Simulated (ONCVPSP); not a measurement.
**Pseudopotential generation for Ni: ONCV, PBEsol**

Task: generate the file, and judge it by its errors in other configurations, its logarithmic derivatives, its ghosts and its cutoff.

Method: ONCVPSP 4.0.1.1 (patched build), PBEsol, scalar-relativistic.

**1. Settings**

The settings as typed:

```
element                 : nickel (Ni, Z = 28)
type                    : optimised norm-conserving Vanderbilt (ONCV)
frozen core             : [Ar]
valence charge          : 10
reference configuration : 3d8 4s2
partial waves           : 4s: rc 2.10 bohr, ncon 3, nbas 6, qcut 3 1/bohr, 3 projectors, debl 2.1 Ha; p scattering state at 0.07 Ha: rc 2.10 bohr, ncon 4, nbas 8, qcut 4.1 1/bohr, 3 projectors, debl 2.7 Ha; 3d: rc 1.25 bohr, ncon 4, nbas 8, qcut 10.1 1/bohr, 1 projector
local potential         : polynomial inside 0.90 bohr (lpopt 5, dvloc0 4 Ha)
core correction         : Teter function, fcfact 5.25, rcfact 1.55
```

An earlier all-electron run gives the scale for the radii.

All-electron outer shells of the reference configuration (PBEsol, scalar-relativistic, ld1.x):

| shell | level (eV) | outermost node (bohr) | outermost maximum (bohr) |
| --- | --- | --- | --- |
| 3p | -71.25 | 0.27 | 0.65 |
| 3d | -8.90 | – | 0.63 |
| 4s | -5.66 | 0.92 | 2.24 |
| 4p | -1.19 | 1.00 | 3.14 |

**2. Generating the potential**

The input, Ni.dat:

```
# ATOM AND REFERENCE CONFIGURATION
# atsym  z   nc   nv     iexc    psfile
  Ni 28.00    5    2  -116133      upf
#
#   n    l    f
    1    0    2.00
    2    0    2.00
    2    1    6.00
    3    0    2.00
    3    1    6.00
    3    2    8.00
    4    0    2.00
#
# PSEUDOPOTENTIAL AND OPTIMIZATION
# lmax
    2
#
#   l,   rc,      ep,       ncon, nbas, qcut
    0    2.10    0.00    3    6    3.00
    1    2.10    0.07    4    8    4.10
    2    1.25    0.00    4    8   10.10
#
# LOCAL POTENTIAL
# lloc, lpopt,  rc(5),   dvloc0
    4    5    0.90    4.00
#
# VANDERBILT-KLEINMAN-BYLANDER PROJECTORs
# l, nproj, debl
    0    3    2.10
    1    3    2.70
    2    1    1.40
#
# MODEL CORE CHARGE
# icmod, fcfact, rcfact
    3    5.25    1.55
#
# LOG DERIVATIVE ANALYSIS
# epsh1, epsh2, depsh
   -2.00    5.00    0.02
#
# OUTPUT GRID
# rlmax, drl
    6.00    0.01
#
# TEST CONFIGURATIONS
# ncnf
    4
# nvcnf
#   n    l    f
    2
    3    2    8.00
    4    0    1.00
#
    2
    3    2    8.00
    4    0    0.00
#
    2
    3    2    7.00
    4    0    0.00
#
    2
    3    2    8.50
    4    0    1.50
#
```

Run with:

```
$ oncvpsp.x < Ni.dat > Ni.out
```

The output, Ni.out (without the consistency checks and plot data):

```text
ONCVPSP  (Optimized Norm-Conservinng Vanderbilt PSeudopotential)
scalar-relativistic version 4.0.1.1, modified

#   n    l    f        energy (Ha)
    1    0    2.00    -3.0150409E+02
    2    0    2.00    -3.6045957E+01
    2    1    6.00    -3.1022624E+01
    3    0    2.00    -4.0709978E+00
    3    1    6.00    -2.6185621E+00
    3    2    8.00    -3.2709799E-01
    4    0    2.00    -2.0809704E-01

Reference configufation results
  iterations    31
  all-electron total energy (Ha)   -1.51923584D+03

Begin loop to  construct optimized pseudo wave functions
and semi-local pseudopoentials for all angular momenta

   Wellstate for l =  0  n =  6
     eigenvalue =   1.8919
     asymptotic potential =   2.3919
     half-point radius =  4.2945

   Wellstate for l =  0  n =  7
     eigenvalue =   3.9919
     asymptotic potential =   4.4919
     half-point radius =  3.9806

Calculating optimized projector #   1

 for l=   0

    Fraction of norm inside rc  0.290805
    Optimizing pswf for qcut=   3.01 a_B^-1,  ecut=   4.52 Ha
    Residual kinetic energy error=  1.13D-03 Ha

    Energy error per electron        Cutoff
         Ha          eV             Ha
         0.01000     0.27211        2.68
         0.00100     0.02721        4.77
         0.00010     0.00272       18.21
         0.00001     0.00027       31.21

Calculating optimized projector #   2

 for l=   0

    Fraction of norm inside rc  0.126989
    Optimizing pswf for qcut=   3.01 a_B^-1,  ecut=   4.52 Ha
    Residual kinetic energy error=  3.03D-02 Ha

    Energy error per electron        Cutoff
         Ha          eV             Ha
         0.01000     0.27211        5.37
         0.00100     0.02721       12.13
         0.00010     0.00272       24.40
         0.00001     0.00027       28.87

Calculating optimized projector #   3

 for l=   0

    Fraction of norm inside rc  0.110991
    Optimizing pswf for qcut=   3.01 a_B^-1,  ecut=   4.52 Ha
    Residual kinetic energy error=  2.80D-01 Ha

    Energy error per electron        Cutoff
         Ha          eV             Ha
         0.01000     0.27211       11.23
         0.00100     0.02721       24.14
         0.00010     0.00272       41.67
         0.00001     0.00027       71.94

   Wellstate for l =  1  n =  4
     eigenvalue =   0.0700
     asymptotic potential =   0.5700
     half-point radius =  4.2371

   Wellstate for l =  1  n =  6
     eigenvalue =   2.7700
     asymptotic potential =   3.2700
     half-point radius =  3.8127

   Wellstate for l =  1  n =  7
     eigenvalue =   5.4700
     asymptotic potential =   5.9700
     half-point radius =  3.5695

Calculating optimized projector #   1

 for l=   1

    Fraction of norm inside rc  0.227566
    Optimizing pswf for qcut=   4.10 a_B^-1,  ecut=   8.41 Ha
    Residual kinetic energy error=  1.27D-05 Ha

    Energy error per electron        Cutoff
         Ha          eV             Ha
         0.01000     0.27211        1.39
         0.00100     0.02721        4.51
         0.00010     0.00272        6.67
         0.00001     0.00027        9.82

Calculating optimized projector #   2

 for l=   1

    Fraction of norm inside rc  0.146684
    Optimizing pswf for qcut=   4.10 a_B^-1,  ecut=   8.41 Ha
    Residual kinetic energy error=  2.90D-03 Ha

    Energy error per electron        Cutoff
         Ha          eV             Ha
         0.01000     0.27211        7.03
         0.00100     0.02721       30.36
         0.00010     0.00272       59.93
         0.00001     0.00027       74.70

Calculating optimized projector #   3

 for l=   1

    Fraction of norm inside rc  0.139428
    Optimizing pswf for qcut=   4.10 a_B^-1,  ecut=   8.41 Ha
    Residual kinetic energy error=  9.88D-02 Ha

    Energy error per electron        Cutoff
         Ha          eV             Ha
         0.01000     0.27211       31.35
         0.00100     0.02721       74.14
         0.00010     0.00272       83.29
         0.00001     0.00027      109.75

Calculating optimized projector #   1

 for l=   2

    Fraction of norm inside rc  0.742202
    Optimizing pswf for qcut=  10.08 a_B^-1,  ecut=  50.84 Ha
    Residual kinetic energy error=  1.08D-03 Ha

    Energy error per electron        Cutoff
         Ha          eV             Ha
         0.01000     0.27211       43.08
         0.00100     0.02721       51.93
         0.00010     0.00272      144.32
         0.00001     0.00027      193.60

Construct Vanderbilt / Kleinmman-Bylander projectors

B matrix Hermiticity error, ll=   0
   1   2   -8.7331E-05
   1   3    1.4190E-04
   2   3    9.7977E-05

  Orthonormal projector coefficients  1.1879E+01  2.4181E+00  4.0473E-01

B matrix Hermiticity error, ll=   1
   1   2   -1.1689E-04
   1   3    1.4519E-04
   2   3    1.5735E-04

  Orthonormal projector coefficients  2.2847E+01  5.1204E+00  6.0255E-01

Model core correction analysis
  based on d2Exc/dn_idn_j

d2excae - all-electron derivatives

   -2.659900D-02   -6.760615D-03
   -6.759041D-03   -3.281334D-02

d2excps - pseudofunction derivatives with no core correction

   -4.575777D-02   -7.540788D-03
   -7.539146D-03   -3.305528D-02

rms 2nd derivative error    9.596018E-03

rmatch, rhocmatch    0.9902    6.3513

Teter function model core charge with specified parameters

d2excps - pseudofunction derivatives with core correction

   -2.879507D-02   -6.290444D-03
   -6.289236D-03   -3.235512D-02

rms 2nd derivative error    1.169877E-03

Pseudoatom total energy  -37.859050

Diagnostic tests using Vanderbilt-Kleinman-Bylander pseudopotentials
  1 or more projectors used as specified by nproj input data

   l    rcore       rmatch      e in        delta e   norm test  slope test

   0   2.1041192   2.1680048  -0.2080970   0.0000190   1.0000505   0.9985948
   0   2.1041192   2.1680048   1.8919030  -0.0000116   1.0001866   1.0001866
   0   2.1041192   2.1680048   3.9919030   0.0003058   1.0001130   1.0001130

   1   2.1041192   2.1680048   0.0700000   0.0000021   1.0000741   1.0000741
   1   2.1041192   2.1680048   2.7700000   0.0000064   1.0002000   1.0002000
   1   2.1041192   2.1680048   5.4700000   0.0001258   1.0003168   1.0003168

   2   1.2503915   1.2883561  -0.3270980  -0.0000055   0.9999979   1.0000077

 Testing for bound ghosts
   n   l    E NL Schr. Eq   E Basis Diag.   E Cutoff

   1   0       -0.208078       -0.200719     42.09

   2   1       -0.043823       -0.005218     88.68

   3   2       -0.327103       -0.321744    165.14

 Testing for highly-localized positive-energy ghosts
       l    <radius>/rc     E Basis Diag.   E Cutoff

       0        0.199149        2.534681     42.09  WARNING - GHOST(+)

       1        0.368630        6.547688     88.68  WARNING - GHOST(+)

       1        0.881160       51.476513     88.68  WARNING - GHOST(+)

Test configuration 0

   n   l     f        eae           eps        diff
   1   0  2.0000 -301.50409289
   2   0  2.0000  -36.04595739
   2   1  6.0000  -31.02262425
   3   0  2.0000   -4.07099776
   3   1  6.0000   -2.61856205
   3   2  8.0000   -0.32709799   -0.32710347   -5.47D-06
   4   0  2.0000   -0.20809704   -0.20807802    1.90D-05

    Total energies and differences
      AE_ref= -1.51923584D+03  AE_tst= -1.51923584D+03  dif=  0.00D+00
      PS_ref= -3.78590500D+01  PS_tst= -3.78590500D+01  dif=  6.39D-14
      PSP excitation error= -6.39D-14

Test configuration 1

   n   l     f        eae           eps        diff
   1   0  2.0000 -301.84076310
   2   0  2.0000  -36.37529413
   2   1  6.0000  -31.35257772
   3   0  2.0000   -4.40592003
   3   1  6.0000   -2.95400625
   3   2  8.0000   -0.65982914   -0.65891626    9.13D-04
   4   0  1.0000   -0.48425497   -0.48523506   -9.80D-04

    Total energies and differences
      AE_ref= -1.51923584D+03  AE_tst= -1.51889271D+03  dif=  3.43D-01
      PS_ref= -3.78590500D+01  PS_tst= -3.75155396D+01  dif=  3.44D-01
      PSP excitation error= -3.75D-04

Test configuration 2

   n   l     f        eae           eps        diff
   1   0  2.0000 -302.23184236
   2   0  2.0000  -36.75496809
   2   1  6.0000  -31.73320281
   3   0  2.0000   -4.79274460
   3   1  6.0000   -3.34120912
   3   2  8.0000   -1.04147512   -1.04193504   -4.60D-04

    Total energies and differences
      AE_ref= -1.51923584D+03  AE_tst= -1.51825836D+03  dif=  9.77D-01
      PS_ref= -3.78590500D+01  PS_tst= -3.68782721D+01  dif=  9.81D-01
      PSP excitation error= -3.30D-03

Test configuration 3

   n   l     f        eae           eps        diff
   1   0  2.0000 -302.98356898
   2   0  2.0000  -37.52766068
   2   1  6.0000  -32.50392377
   3   0  2.0000   -5.52157176
   3   1  6.0000   -4.06174897
   3   2  7.0000   -1.72832343   -1.74885840   -2.05D-02

    Total energies and differences
      AE_ref= -1.51923584D+03  AE_tst= -1.51688258D+03  dif=  2.35D+00
      PS_ref= -3.78590500D+01  PS_tst= -3.54930116D+01  dif=  2.37D+00
      PSP excitation error= -1.28D-02

Test configuration 4

   n   l     f        eae           eps        diff
   1   0  2.0000 -301.40471261
   2   0  2.0000  -35.93480983
   2   1  6.0000  -30.91262487
   3   0  2.0000   -3.97115707
   3   1  6.0000   -2.52138659
   3   2  8.5000   -0.24294996   -0.23978436    3.17D-03
   4   0  1.5000   -0.18565443   -0.18648848   -8.34D-04

    Total energies and differences
      AE_ref= -1.51923584D+03  AE_tst= -1.51927949D+03  dif= -4.37D-02
      PS_ref= -3.78590500D+01  PS_tst= -3.79015965D+01  dif= -4.25D-02
      PSP excitation error= -1.10D-03
```

Run time: 6.3 s. Hardware: 1 thread of Intel Xeon Platinum 8259CL at 2.50GHz, shared host.

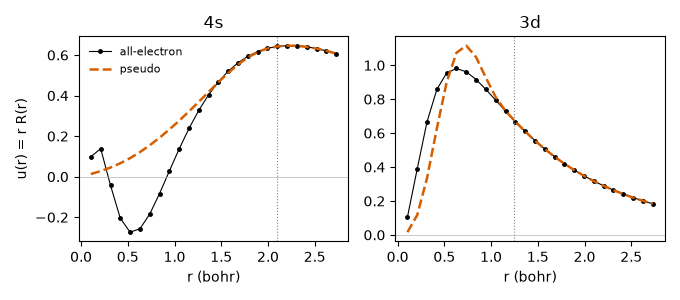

All-electron and pseudo partial waves (4s, 3d), with the matching radii dotted. The curves join 26 sampled radii, too few to resolve the innermost nodes.

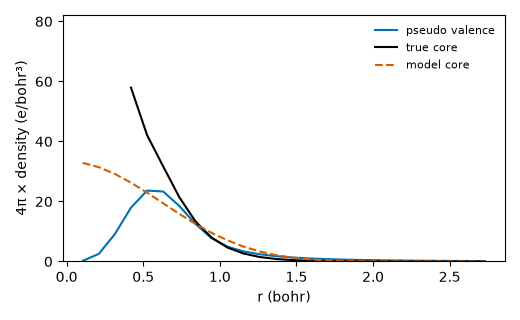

Valence density, true core and model core. The true core is left out near the nucleus, where the program caps it.

**3. The configuration tests of the same run**

Excitation and ionisation energies from 3d8 4s2, with the error of the potential.

```tsv
valence configuration	charge	ΔE all-electron (eV)	error AE − PS (meV)
3d8 4s1	+1	9.337	-10
3d8 4s0	+2	26.599	-90
3d7 4s0	+3	64.035	-348
3d8.5 4s1.5	0	-1.188	-30
```

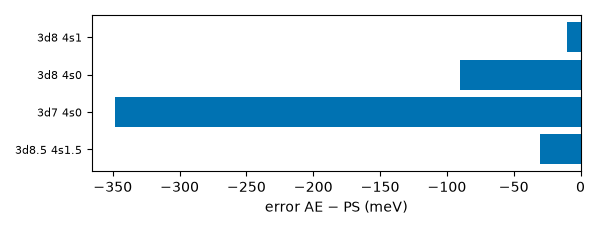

Error of the potential in each test configuration.

**4. Does it scatter like the atom?**

Taken from the files of the generation run. The phase is arctan(r·R′/R) of the radial function R, unwrapped, with energies in Ha. A pole is an energy at which the radial function vanishes at the test radius. The pseudo phase is shifted by a multiple of π to meet the all-electron one at the reference energy. Levels narrower than the energy grid can be missing from the poles. The last column is the largest difference on the grid between −0.5 and +0.5 Ha.

```tsv
channel	radius (bohr)	reference (Ha)	poles AE	poles PS	window around the reference with phases within 0.05 rad (Ha)	largest difference near zero (rad)
s	2.13	-0.21	1.52	1.52, 2.54	below 2.5	0.000
p	2.13	0.07	2.17	2.17	the whole range	0.002
d	1.27	-0.33	0.67	0.72	below 1.9	0.006
```

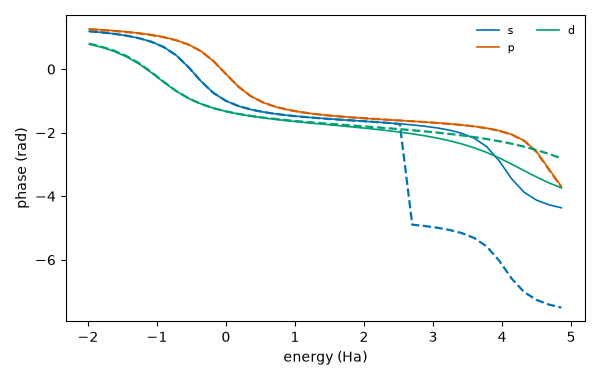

Phases by channel: all-electron solid, pseudo dashed.

**5. Convergence and ghost test**

Read off the output, the cutoffs (Ha) at which the residual kinetic energy of the hardest occupied pseudo-wave falls to 1 and 0.1 mHa per electron: 52 Ha and 144 Ha.

The program's own ghost test: no bound ghost flagged; GHOST(+) flagged for s at 69.0 eV, p at 178.2 eV, p at 1400.7 eV.

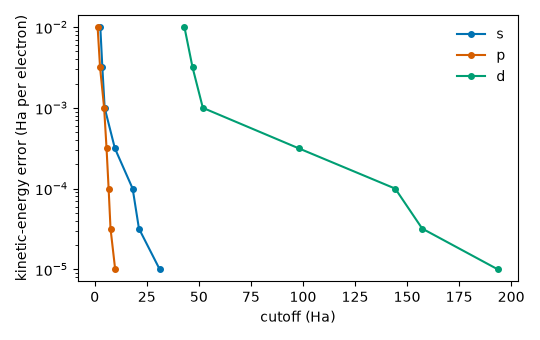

Convergence profile of the first projector's wave in each channel.

**6. Outcome**

| quantity | value |
| --- | --- |
| cutoffs for 1 and 0.1 mHa per electron, occupied waves | 52 Ha and 144 Ha |
| bound ghosts | none found |
| GHOST(+) flags | s at 69 eV, p at 178 eV, p at 1401 eV |
| largest test error (AE − PS) | -348 meV, for 3d7 4s0 |
| largest phase difference near zero energy, channels read | 0.006 rad |
| rms error of d²Exc/dn², without and with the model core | 9.60 and 1.17 mHa |

By total energies transferability is poor: the largest error is 348 meV on 64.0 eV, for 3d7 4s0. That test lies far up in energy; among those under 40 eV, nearer to bonding, the largest error is 90 meV. It counts as hard, with 52 Ha needed at the looser tolerance. The tighter tolerance needs 144 Ha, and converged work needs a cutoff nearer that. At the looser tolerance the 3d wave is the slowest; 4s needs 5 Ha. No bound ghost shows below the valence levels. Near zero energy the phases of the channels with partial waves agree within 0.006 rad. The program also flags highly localised states, GHOST(+) (s, p). These are tests on the free atom; a crystal test is still owed.
